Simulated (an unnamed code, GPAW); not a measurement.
**A Pt chain with an Au atom on top of one atom: relaxation, then transmission at several levels**

How well does a Pt chain with an Au atom on top of one atom conduct once its atoms have relaxed, and how much do cheaper levels lose?

Calculated with GPAW 26.7.0 and the unnamed code; unnamed-code plane waves; relaxation of the junction with the lead ends held, in the first sound run; inputs show where later runs differ.

### Step 1. Starting point

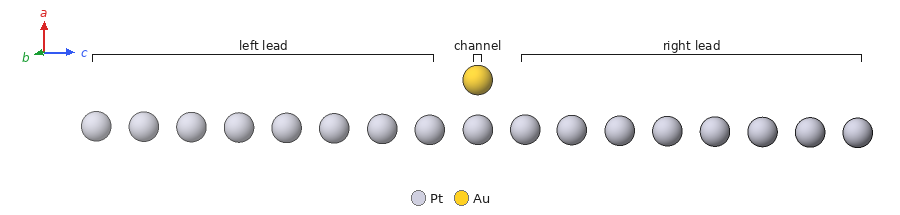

The starting structure, seen from the side, with the c axis across the page (platinum light grey, gold yellow).

The cell holds 18 atoms: 17 Pt and 1 Au. Cell: a = 9.000 Å, b = 9.000 Å, c = 40.800 Å, α = 90.0°, β = 90.0°, γ = 90.0°. Regions: left lead, 8 atoms (8 Pt); channel, 2 atoms (1 Pt and 1 Au); right lead, 8 atoms (8 Pt). Vacuum lies along a and b. The structure is stacked along c, and the current runs across the ab planes.

### Step 2. Relaxing the atoms

Transmission follows bond lengths closely, so the atoms between the held lead ends are relaxed first, from a slightly shaken start that lets symmetry break.

Input file input.yaml:

```yaml
crystal:
  lattice:
    - [9.0, 0.0, 0.0]
    - [0.0, 9.0, 0.0]
    - [0.0, 0.0, 40.8]
  atoms:
    - { symbol: Pt, position: [0.5, 0.5, 0.0294117647] }
    - { symbol: Pt, position: [0.5, 0.5, 0.0882352941] }
    - { symbol: Pt, position: [0.5, 0.5, 0.1470588235] }
    - { symbol: Pt, position: [0.5, 0.5, 0.2058823529] }
    - { symbol: Pt, position: [0.5, 0.5, 0.2647058824] }
    - { symbol: Pt, position: [0.5, 0.5, 0.3235294118] }
    - { symbol: Pt, position: [0.4985588666, 0.4962330108, 0.3828484145] }
    - { symbol: Pt, position: [0.4963072847, 0.5067130519, 0.4418559647] }
    - { symbol: Pt, position: [0.4988024569, 0.5019017191, 0.501184992] }
    - { symbol: Au, position: [0.7735132317, 0.4969224511, 0.5007831424] }
    - { symbol: Pt, position: [0.5017258021, 0.4990681632, 0.5596266163] }
    - { symbol: Pt, position: [0.5016892477, 0.5035874695, 0.6172603683] }
    - { symbol: Pt, position: [0.5, 0.5, 0.6764705882] }
    - { symbol: Pt, position: [0.5, 0.5, 0.7352941176] }
    - { symbol: Pt, position: [0.5, 0.5, 0.7941176471] }
    - { symbol: Pt, position: [0.5, 0.5, 0.8529411765] }
    - { symbol: Pt, position: [0.5, 0.5, 0.9117647059] }
    - { symbol: Pt, position: [0.5, 0.5, 0.9705882353] }
kpoints:
  mp_grid: { grid: [1, 1, 2] }
hamiltonian:
  xc: pbe
scf:
  occupations: { method: fermi_dirac, width: 0.1 }
relax:
  f_tol: 0.03
  max_steps: 80
  constraints: [{ sites: [0, 1, 2, 3, 4, 5, 12, 13, 14, 15, 16, 17] }]
```

Started as:

```console
dft run input.yaml --threads 4 --pin off --max-ram 8192MiB --backend cpu --events-out ev --progress --plain --runs-dir out
```

Numbers of over 12 decimals in the logs are rounded to 6 here.

Log:

```text
Engine: dft, aarch64-unknown-linux-gnu
Pseudopotentials: kind: paw
Pseudopotential: Pt, paw, valence charge 18, recommended cutoff 420 eV (normal), Pt.paw
Pseudopotential: Au, paw, valence charge 19, recommended cutoff 420 eV (normal), Au.paw
Functional definition: PBE
  parameter kappa = 0.804
  parameter beta = 0.066725
  exchange = pbe_x(kappa = kappa, mu = beta*pi^2/3)
  correlation = pbe_c(beta = beta)
Crystal: 18 atoms, lattice volume = 3304.800 Å³
Basis set: ecut = 420 eV, 64509 PW (Γ), exchange–correlation on 128×128×576 points (8 copies of the dense FFT grid, shifted against one another)
Bands: 195, of which v1, the nominal top of the filled ones, is band 163 counted from 1 (162 counted from 0)
Symmetry: 1 space group operations
Space group: P1 (ITA 1), of the structure as read, at distance tolerance 1.5e-4 Å
k-points: 2
Non-local potential: Pt, projectors of the file, l = 0: 3, l = 1: 2, l = 2: 2, l = 3: 1
Non-local potential: Au, projectors of the file, l = 0: 3, l = 1: 2, l = 2: 2, l = 3: 1
PAW form: soft (Blöchl's): semilocal exchange-correlation on the pseudo side does not see the compensation charge
PAW one-centre angular grid: Pt, 590 points (default); XC on 64 Gauss nodes
PAW one-centre angular grid: Au, 590 points (default); XC on 64 Gauss nodes
Initial density: superposition of atomic densities (neutral atoms: chi_scale 0, normalization atom), corrected by the library's trained network
Initial wavefunctions: pseudopotential atomic-orbital guess
Functional: x = pbe(κ = 0.804, μ = 0.219515), c = pbe(β = 0.066725)
SCF iter   1: F=—  HF=-225995.389827 eV  |F-HF|=—  |Δ(HF+E_count)|=         —  Δρ=6.11e-3  dr2=1.09e1  ethr=1.77e-3  ⟨swp⟩=6.5  Hψ=1442  notcnv=0  defer=13
preconditioner: auto → LDOS  [metal: Δε(μ)=0.060 eV  Ē_g=4.638 eV  σ=0.100 eV  W_gap=0.15  n_scr=364 (ndim 8)  ℏωp=8.7 eV  f_vac=0.765  D(μ)=29.62/eV (n_scr^D=112)  β→1.0]
SCF iter   2: F=—  HF=-225995.129258 eV  |F-HF|=—  |Δ(HF+E_count)|=   2.61e-1  Δρ=2.18e-3  dr2=1.42e-1  ethr=1.77e-3  ⟨swp⟩=2.5  Hψ=469  notcnv=0  defer=25
SCF iter   3: F=—  HF=-225995.162445 eV  |F-HF|=—  |Δ(HF+E_count)|=   3.32e-2  Δρ=1.11e-3  dr2=5.59e-2  ethr=4.36e-5  ⟨swp⟩=2.0  Hψ=730  notcnv=0  defer=25
SCF iter   4: F=—  HF=-225995.149551 eV  |F-HF|=—  |Δ(HF+E_count)|=   1.29e-2  Δρ=2.89e-4  dr2=4.89e-3  ethr=1.72e-5  ⟨swp⟩=2.0  Hψ=777  notcnv=0  defer=25
SCF iter   5: F=—  HF=-225995.151991 eV  |F-HF|=—  |Δ(HF+E_count)|=   2.44e-3  Δρ=1.38e-4  dr2=1.39e-3  ethr=1.51e-6  ⟨swp⟩=2.0  Hψ=583  notcnv=0  defer=25
SCF iter   6: F=—  HF=-225995.151968 eV  |F-HF|=—  |Δ(HF+E_count)|=   2.27e-5  Δρ=5.59e-5  dr2=2.25e-4  ethr=4.26e-7  ⟨swp⟩=2.0  Hψ=511  notcnv=0  defer=25
SCF iter   7: F=—  HF=-225995.151984 eV  |F-HF|=—  |Δ(HF+E_count)|=   1.58e-5  Δρ=2.29e-5  dr2=3.49e-5  ethr=6.93e-8  ⟨swp⟩=2.0  Hψ=649  notcnv=0  defer=25
SCF iter   8: F=-225995.152012 eV  HF=-225995.152013 eV  |F-HF|=1.83e-6  |Δ(HF+E_count)|=   2.94e-5  Δρ=8.59e-6  dr2=4.65e-6  ethr=6.92e-9  ⟨swp⟩=4.0  Hψ=1115  notcnv=0
SCF 1 converged in 8 iterations: F = -225995.152012 eV  dr2 = 4.65e-6
  greatest PAW one-centre occupation: 1.000 electrons in one spin orbital (limit 2), on the Pt atom at site 10 (counted from 0), in its partial waves of l = 0
relax step   1: F+E_penalty+E_count = -225995.15201153 eV  Δ(F+E_penalty+E_count) = +0.000e0 eV  max|allowed force component| = 7.553e-1 eV/Å  Δτ_max = 0.0000 Å  (8 SCF iters, dr2 threshold 2.25e-5 eV, accepted)
Initial density: handed on by an earlier stage of this run
Initial wavefunctions: those handed on with the density
iter 1 solved again at ethr=2.78e-4 eV; its pass at ethr=3.10e-3 eV (dr2=9.04e-1 eV) is discarded
SCF iter   1: F=—  HF=-225995.313757 eV  |F-HF|=—  |Δ(HF+E_count)|=         —  Δρ=4.28e-3  dr2=8.82e-1  ethr=2.78e-4  ⟨swp⟩=1.0  Hψ=1348  notcnv=0  defer=25
preconditioner: auto → LDOS  [metal: Δε(μ)=0.016 eV  Ē_g=4.578 eV  σ=0.100 eV  W_gap=0.04  n_scr=364 (ndim 8)  ℏωp=8.7 eV  f_vac=0.771  D(μ)=28.63/eV (n_scr^D=104)  β→1.0]
SCF iter   2: F=—  HF=-225995.253151 eV  |F-HF|=—  |Δ(HF+E_count)|=   6.06e-2  Δρ=1.69e-3  dr2=1.28e-1  ethr=2.71e-4  ⟨swp⟩=2.0  Hψ=695  notcnv=0  defer=25
SCF iter   3: F=—  HF=-225995.243834 eV  |F-HF|=—  |Δ(HF+E_count)|=   9.32e-3  Δρ=5.16e-4  dr2=1.39e-2  ethr=3.93e-5  ⟨swp⟩=2.0  Hψ=656  notcnv=0  defer=25
SCF iter   4: F=—  HF=-225995.243684 eV  |F-HF|=—  |Δ(HF+E_count)|=   1.50e-4  Δρ=9.83e-5  dr2=6.00e-4  ethr=4.29e-6  ⟨swp⟩=2.0  Hψ=589  notcnv=0  defer=25
SCF iter   5: F=—  HF=-225995.243772 eV  |F-HF|=—  |Δ(HF+E_count)|=   8.72e-5  Δρ=3.90e-5  dr2=1.09e-4  ethr=1.85e-7  ⟨swp⟩=2.0  Hψ=623  notcnv=0  defer=25
SCF iter   6: F=-225995.243839 eV  HF=-225995.243838 eV  |F-HF|=5.69e-7  |Δ(HF+E_count)|=   6.67e-5  Δρ=1.46e-5  dr2=1.49e-5  ethr=1.10e-8  ⟨swp⟩=2.0  Hψ=1272  notcnv=0
SCF 2 converged in 6 iterations: F = -225995.243839 eV  dr2 = 1.49e-5
  greatest PAW one-centre occupation: 1.000 electrons in one spin orbital (limit 2), on the Pt atom at site 6 (counted from 0), in its partial waves of l = 0
relax step   2: F+E_penalty+E_count = -225995.24383896 eV  Δ(F+E_penalty+E_count) = -9.183e-2 eV  max|allowed force component| = 2.516e-1 eV/Å  Δτ_max = 0.1190 Å  (6 SCF iters, dr2 threshold 3.57e-5 eV, accepted)
iter 1 solved again at ethr=1.85e-4 eV; its pass at ethr=3.10e-3 eV (dr2=6.03e-1 eV) is discarded
SCF iter   1: F=—  HF=-225995.558219 eV  |F-HF|=—  |Δ(HF+E_count)|=         —  Δρ=4.46e-3  dr2=6.42e-1  ethr=1.85e-4  ⟨swp⟩=1.0  Hψ=1528  notcnv=0  defer=21
preconditioner: auto → LDOS  [metal: Δε(μ)=0.030 eV  Ē_g=4.586 eV  σ=0.100 eV  W_gap=0.07  n_scr=364 (ndim 8)  ℏωp=8.7 eV  f_vac=0.772  D(μ)=29.57/eV (n_scr^D=112)  β→1.0]
SCF iter   2: F=—  HF=-225995.492422 eV  |F-HF|=—  |Δ(HF+E_count)|=   6.58e-2  Δρ=1.91e-3  dr2=1.79e-1  ethr=1.85e-4  ⟨swp⟩=2.5  Hψ=671  notcnv=0  defer=21
SCF iter   3: F=—  HF=-225995.452846 eV  |F-HF|=—  |Δ(HF+E_count)|=   3.96e-2  Δρ=5.50e-4  dr2=1.90e-2  ethr=5.51e-5  ⟨swp⟩=2.0  Hψ=745  notcnv=0  defer=21
SCF iter   4: F=—  HF=-225995.450834 eV  |F-HF|=—  |Δ(HF+E_count)|=   2.01e-3  Δρ=1.61e-4  dr2=1.91e-3  ethr=5.85e-6  ⟨swp⟩=2.0  Hψ=564  notcnv=0  defer=21
SCF iter   5: F=—  HF=-225995.452868 eV  |F-HF|=—  |Δ(HF+E_count)|=   2.03e-3  Δρ=5.29e-5  dr2=2.01e-4  ethr=5.86e-7  ⟨swp⟩=3.0  Hψ=537  notcnv=0  defer=21
SCF iter   6: F=—  HF=-225995.452914 eV  |F-HF|=—  |Δ(HF+E_count)|=   4.61e-5  Δρ=1.80e-5  dr2=1.94e-5  ethr=6.19e-8  ⟨swp⟩=2.0  Hψ=678  notcnv=0  defer=21
SCF iter   7: F=—  HF=-225995.452918 eV  |F-HF|=—  |Δ(HF+E_count)|=   3.35e-6  Δρ=9.59e-6  dr2=5.93e-6  ethr=1.22e-9  ⟨swp⟩=4.0  Hψ=1245  notcnv=0
[...]
relax step  12: F+E_penalty+E_count = -225995.97432322 eV  Δ(F+E_penalty+E_count) = +1.676e-3 eV  max|allowed force component| = 3.642e-1 eV/Å  Δτ_max = 0.1978 Å  (8 SCF iters, dr2 threshold 4.79e-6 eV, rejected (line search))
relax step  13: F+E_penalty+E_count = -225995.98007023 eV  Δ(F+E_penalty+E_count) = -4.071e-3 eV  max|allowed force component| = 4.212e-2 eV/Å  Δτ_max = 0.0989 Å  (10 SCF iters, accepted)
relax step  14: F+E_penalty+E_count = -225995.98237610 eV  Δ(F+E_penalty+E_count) = -2.306e-3 eV  max|allowed force component| = 8.556e-2 eV/Å  Δτ_max = 0.0975 Å  (10 SCF iters, accepted)
relax step  15: F+E_penalty+E_count = -225995.98285736 eV  Δ(F+E_penalty+E_count) = -4.813e-4 eV  max|allowed force component| = 2.053e-1 eV/Å  Δτ_max = 0.1463 Å  (8 SCF iters, dr2 threshold 2.71e-6 eV, accepted)
relax step  16: F+E_penalty+E_count = -225995.98503915 eV  Δ(F+E_penalty+E_count) = -2.182e-3 eV  max|allowed force component| = 1.035e-2 eV/Å  Δτ_max = 0.0344 Å  (6 SCF iters, dr2 threshold 4.22e-5 eV, accepted)
relax step  17: F+E_penalty+E_count = -225995.98504521 eV  Δ(F+E_penalty+E_count) = -6.061e-6 eV  max|allowed force component| = 9.890e-3 eV/Å  Δτ_max = 0.0000 Å  (4 SCF iters, accepted)
relax step  18: F+E_penalty+E_count = -225995.98553547 eV  Δ(F+E_penalty+E_count) = -4.903e-4 eV  max|allowed force component| = 4.571e-2 eV/Å  Δτ_max = 0.0440 Å  (8 SCF iters, accepted)
relax step  19: F+E_penalty+E_count = -225995.98639911 eV  Δ(F+E_penalty+E_count) = -8.636e-4 eV  max|allowed force component| = 1.109e-1 eV/Å  Δτ_max = 0.0971 Å  (7 SCF iters, dr2 threshold 1.91e-6 eV, accepted)
relax step  20: F+E_penalty+E_count = -225995.98706918 eV  Δ(F+E_penalty+E_count) = -6.701e-4 eV  max|allowed force component| = 7.390e-2 eV/Å  Δτ_max = 0.0236 Å  (5 SCF iters, dr2 threshold 1.23e-5 eV, accepted)
relax step  21: F+E_penalty+E_count = -225995.98803783 eV  Δ(F+E_penalty+E_count) = -9.687e-4 eV  max|allowed force component| = 2.590e-2 eV/Å  Δτ_max = 0.0749 Å  (7 SCF iters, dr2 threshold 2.43e-6 eV, accepted)
relax step  22: F+E_penalty+E_count = -225995.98803918 eV  Δ(F+E_penalty+E_count) = -1.348e-6 eV  max|allowed force component| = 2.577e-2 eV/Å  Δτ_max = 0.0000 Å  (4 SCF iters, accepted)
relax step  23: F+E_penalty+E_count = -225995.98850918 eV  Δ(F+E_penalty+E_count) = -4.700e-4 eV  max|allowed force component| = 5.313e-2 eV/Å  Δτ_max = 0.1024 Å  (10 SCF iters, accepted)
relax step  24: F+E_penalty+E_count = -225995.98875057 eV  Δ(F+E_penalty+E_count) = -2.414e-4 eV  max|allowed force component| = 4.071e-2 eV/Å  Δτ_max = 0.0486 Å  (6 SCF iters, dr2 threshold 2.79e-6 eV, accepted)
relax step  25: F+E_penalty+E_count = -225995.98893152 eV  Δ(F+E_penalty+E_count) = -1.809e-4 eV  max|allowed force component| = 2.217e-2 eV/Å  Δτ_max = 0.0232 Å  (6 SCF iters, dr2 threshold 9.73e-7 eV, accepted)
relax step  26: F+E_penalty+E_count = -225995.98893171 eV  Δ(F+E_penalty+E_count) = -1.913e-7 eV  max|allowed force component| = 2.208e-2 eV/Å  Δτ_max = 0.0000 Å  (3 SCF iters, accepted)
SCF iter   1: F=—  HF=-225995.989369 eV  |F-HF|=—  |Δ(HF+E_count)|=         —  Δρ=5.00e-4  dr2=7.84e-3  ethr=2.48e-5  ⟨swp⟩=4.0  Hψ=772  notcnv=0  defer=21
preconditioner: auto → LDOS  [metal: Δε(μ)=0.037 eV  Ē_g=4.537 eV  σ=0.100 eV  W_gap=0.09  n_scr=364 (ndim 8)  ℏωp=8.7 eV  f_vac=0.772  D(μ)=34.81/eV (n_scr^D=128)  β→1.0]
SCF iter   2: F=—  HF=-225995.988896 eV  |F-HF|=—  |Δ(HF+E_count)|=   4.73e-4  Δρ=3.83e-4  dr2=6.53e-3  ethr=2.41e-6  ⟨swp⟩=3.0  Hψ=770  notcnv=0  defer=21
SCF iter   3: F=—  HF=-225995.986984 eV  |F-HF|=—  |Δ(HF+E_count)|=   1.91e-3  Δρ=4.94e-5  dr2=1.08e-4  ethr=2.01e-6  ⟨swp⟩=2.0  Hψ=664  notcnv=0  defer=21
SCF iter   4: F=—  HF=-225995.987015 eV  |F-HF|=—  |Δ(HF+E_count)|=   3.11e-5  Δρ=2.31e-5  dr2=2.73e-5  ethr=3.33e-8  ⟨swp⟩=2.0  Hψ=666  notcnv=0  defer=21
SCF iter   5: F=—  HF=-225995.989071 eV  |F-HF|=—  |Δ(HF+E_count)|=   2.06e-3  Δρ=9.08e-6  dr2=5.77e-6  ethr=8.40e-9  ⟨swp⟩=2.5  Hψ=567  notcnv=0  defer=21
SCF iter   6: F=—  HF=-225995.989074 eV  |F-HF|=—  |Δ(HF+E_count)|=   2.77e-6  Δρ=4.15e-6  dr2=1.23e-6  ethr=1.78e-9  ⟨swp⟩=2.0  Hψ=545  notcnv=0  defer=21
SCF iter   7: F=—  HF=-225995.989074 eV  |F-HF|=—  |Δ(HF+E_count)|=   2.21e-7  Δρ=2.22e-6  dr2=3.22e-7  ethr=3.80e-10  ⟨swp⟩=2.0  Hψ=541  notcnv=0  defer=21
SCF iter   8: F=-225995.989074 eV  HF=-225995.989074 eV  |F-HF|=4.42e-8  |Δ(HF+E_count)|=   2.95e-8  Δρ=9.77e-7  dr2=7.06e-8  ethr=3.08e-11  ⟨swp⟩=4.0  Hψ=1099  notcnv=0
SCF 27 converged in 8 iterations: F = -225995.989074 eV  dr2 = 7.06e-8
relax step  27: F+E_penalty+E_count = -225995.98907378 eV  Δ(F+E_penalty+E_count) = -1.421e-4 eV  max|allowed force component| = 1.007e-2 eV/Å  Δτ_max = 0.0303 Å  (8 SCF iters, accepted)
SCF converged after 8 iterations
Free energy (F): -225995.989074 eV
Harris-Foulkes:  -225995.989074 eV  (|F-HF|=4.42e-8)
Internal energy: -225994.825788 eV  (E = F + TS)
E sigma→0 (E₀):  -225995.407431 eV
Entropy (-TS):   -1.163285 eV (-64.627 meV/atom)
Fermi energy:    -3.655873 eV
--- Per-component energies (eV) ---
  E_band       = -10620.113056
  E_kinetic    = 11411.522149
  E_local      = -111466.482628  (includes V_loc(G=0)·N_el)
  E_nonlocal   = 3508.203020
  E_hartree    = 48289.375024
  E_xc         = -4622.066772
  E_vxc        = -5341.763314  (∫ρ·V_xc dr)
  E_paw        = -170445.760231  (= ΣΔE_a)
  E_vpaw       = -5310.345435  (= ΣTr[D̂ρ^β])
  E_aug_tail   = 0.004739  (compensation charges beyond the density's cutoff)
  E_ewald      = -2669.621089
  E_smearing   = -1.163285  (= −TS)
  E_closure    = -0.000000  (closes the sum)
  Σ components = -225995.989074   (vs F -225995.989074, Δ=0.00e0)
--- Forces (eV/Å), atoms counted from 1 ---
  atom   1  Pt     0.01954089     0.01347385    -0.00055491
  atom   2  Pt    -0.00810417    -0.00838094    -0.01741525
  atom   3  Pt    -0.03089281    -0.02264259     0.01954528
  atom   4  Pt    -0.01069526     0.00308338     0.05591272
  atom   5  Pt    -0.00014877     0.00314585     0.05390309
  atom   6  Pt     0.03126283     0.01090686     0.65275078
  atom   7  Pt    -0.00279289     0.00095135    -0.00098548
  atom   8  Pt     0.00113736     0.00246702     0.00663525
  atom   9  Pt     0.00629051    -0.00842096    -0.00776981
  atom  10  Au    -0.01007249     0.00570208    -0.00048698
  atom  11  Pt     0.00859808    -0.00023420    -0.00473687
  atom  12  Pt    -0.00507659    -0.00073467     0.00186719
  atom  13  Pt     0.03178064     0.01128344    -0.64836558
  atom  14  Pt    -0.00036791     0.00353349    -0.05340171
  atom  15  Pt    -0.01082342     0.00345384    -0.05533018
  atom  16  Pt    -0.03109119    -0.02243831    -0.01930504
  atom  17  Pt    -0.00808547    -0.00854719     0.01734164
  atom  18  Pt     0.01960742     0.01332360     0.00039692
  max |Σ_I F_I| component: 7.41e-5 eV/Å
--- Relaxed structure (27 steps of the walk, 26 accepted, 0 SCFs on fresh bases) ---
  F+E_penalty+E_count = -225995.98907378 eV   max|allowed force component| = 1.007e-2 eV/Å
  atoms:
    - { symbol: Pt, position: [0.5, 0.5, 0.029412] }
    - { symbol: Pt, position: [0.5, 0.5, 0.0882352941] }
    - { symbol: Pt, position: [0.5, 0.5, 0.1470588235] }
    - { symbol: Pt, position: [0.5, 0.5, 0.205882] }
    - { symbol: Pt, position: [0.5, 0.5, 0.264706] }
    - { symbol: Pt, position: [0.5, 0.5, 0.3235294118] }
    - { symbol: Pt, position: [0.455017, 0.473430, 0.383019] }
    - { symbol: Pt, position: [0.509969, 0.498127, 0.442451] }
    - { symbol: Pt, position: [0.410957, 0.561688, 0.500028] }
    - { symbol: Au, position: [0.617654, 0.372084, 0.500020] }
    - { symbol: Pt, position: [0.509562, 0.498272, 0.557585] }
    - { symbol: Pt, position: [0.454564, 0.474052, 0.617000] }
    - { symbol: Pt, position: [0.5, 0.5, 0.6764705882] }
    - { symbol: Pt, position: [0.5, 0.5, 0.7352941176] }
    - { symbol: Pt, position: [0.5, 0.5, 0.794118] }
    - { symbol: Pt, position: [0.5, 0.5, 0.8529411765] }
    - { symbol: Pt, position: [0.5, 0.5, 0.9117647059] }
    - { symbol: Pt, position: [0.5, 0.5, 0.970588] }
```

Wall time 8.6 min (4 threads of Arm Neoverse V1, shared host); peak memory 5.3 GiB.

Relaxation path (22 of 27):

```
step  energy less that of the first step (eV)  largest force component (eV/Å)
   1                                   0.0000                          0.7553
   2                                  -0.0918                          0.2516
   3                                  -0.3009                          0.5053
   5                                  -0.6747                          0.5746
   6                                  -0.7625                          0.2289
   7                                  -0.7988                          0.1697
   8                                  -0.8153                          0.0367
  10                                  -0.8212                          0.0493
  11                                  -0.8240                          0.0692
  12                                  -0.8223                          0.3642
  13                                  -0.8281                          0.0421
  15                                  -0.8308                          0.2053
  16                                  -0.8330                          0.0103
  17                                  -0.8330                          0.0099
  18                                  -0.8335                          0.0457
  20                                  -0.8351                          0.0739
  21                                  -0.8360                          0.0259
  22                                  -0.8360                          0.0258
  23                                  -0.8365                          0.0531
  25                                  -0.8369                          0.0222
  26                                  -0.8369                          0.0221
  27                                  -0.8371                          0.0101
```

Relaxation step 12 was tried and not accepted.

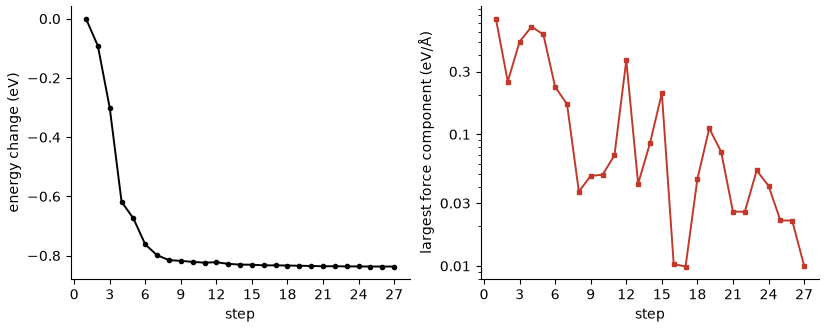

Energy and largest force along the relaxation.

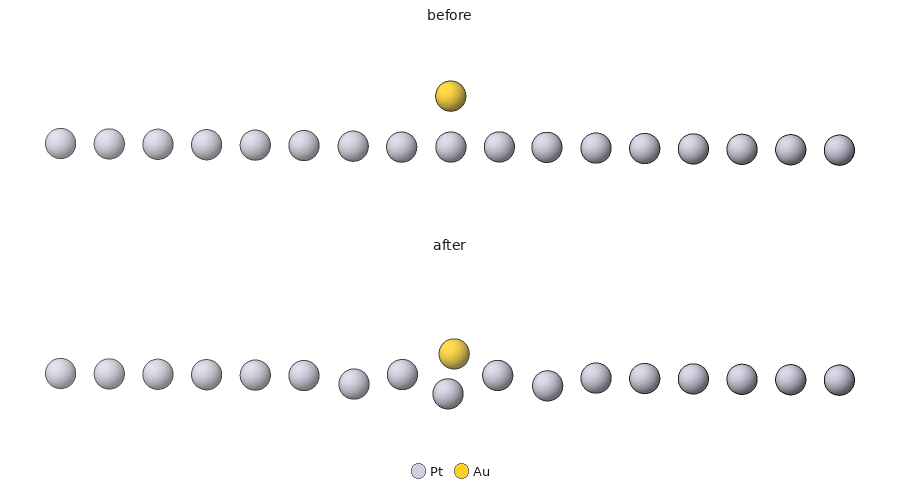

The structure before and after the relaxation, drawn at the same scale.

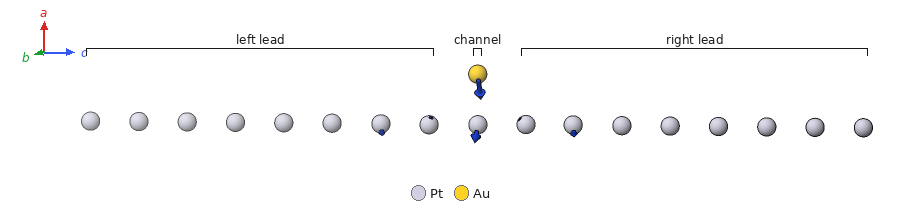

Displacements in the relaxation, scaled; the longest in the cell stands for 1.80 Å.

The atoms that moved most (Å):

```
atom      dx      dy      dz  length
Au10  -1.403  -1.124  -0.031   1.797
 Pt9  -0.791   0.538  -0.047   0.958
Pt12  -0.424  -0.266  -0.011   0.501
 Pt7  -0.392  -0.205   0.007   0.442
 Pt8   0.123  -0.077   0.024   0.147
Pt11   0.071  -0.007  -0.083   0.109
```

This step gave:

```
free energy         : -225995.9891 eV
smearing term TS    : 1.163 eV
symmetry operations : 1
```

The relaxation lowered the energy of the cell by 0.837 eV.

(Continued in part 2 of 4.)

[Logs are printed without paths, hosts, clocks, repeated set-up lines and the standing remarks that a program may print on its own settings, such as how far it seeks lower states.]

[Hosts, paths, dates, database ids (printed as entryN), source tags and the programs' standing remarks are cut or masked in the printed files.]
